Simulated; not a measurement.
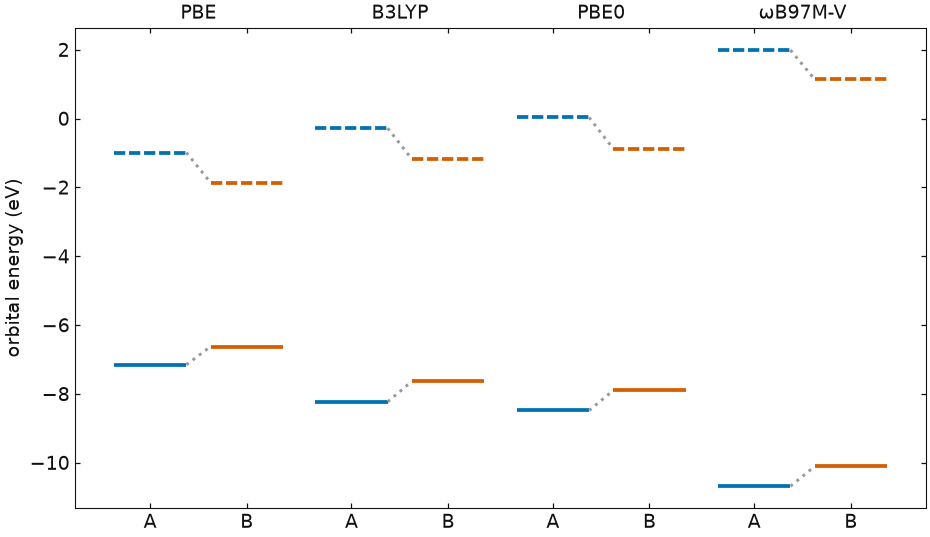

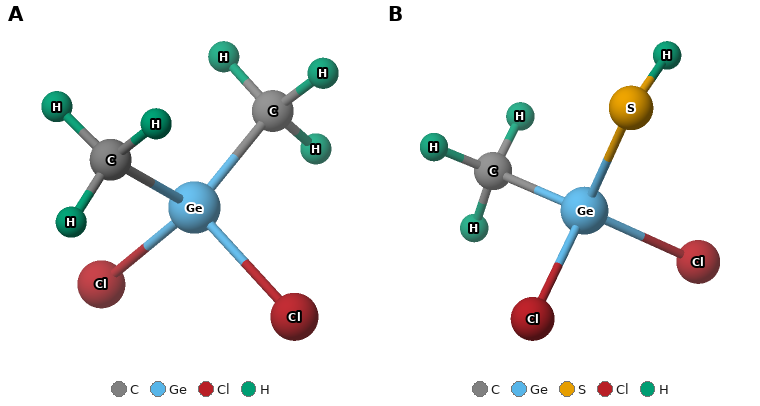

One change: A, C₂H₆Cl₂Ge (SMILES [CH3][Ge]([CH3])([Cl])[Cl]), becomes B, CH₄Cl₂GeS (SMILES [CH3][Ge]([SH])([Cl])[Cl]). CH₃ on Ge is replaced by SH. HOMO (solid) and LUMO (dashed) computed in def2-TZVPP at PBE0-D4/def2-TZVP geometries, both minima by their frequencies, gas phase. Empty levels above zero depend strongly on the basis.

What does the change do to HOMO and LUMO?

PBE: the HOMO rises by 0.53 eV, the LUMO falls by 0.87 eV, and the separation goes from 6.17 to 4.77 eV. B3LYP: the HOMO rises by 0.60 eV, the LUMO falls by 0.90 eV, and the separation goes from 7.95 to 6.45 eV. PBE0: the HOMO rises by 0.58 eV, the LUMO falls by 0.91 eV, and the separation goes from 8.51 to 7.02 eV. ωB97M-V: the HOMO rises by 0.58 eV, the LUMO falls by 0.85 eV, and the separation goes from 12.68 to 11.25 eV.

Do the functionals agree on the effect?

They agree on the direction for both levels; the HOMO shift lies between 0.53 and 0.60 eV and the LUMO shift between −0.91 and −0.85 eV, while the separations themselves differ by up to 6.5 eV between functionals.
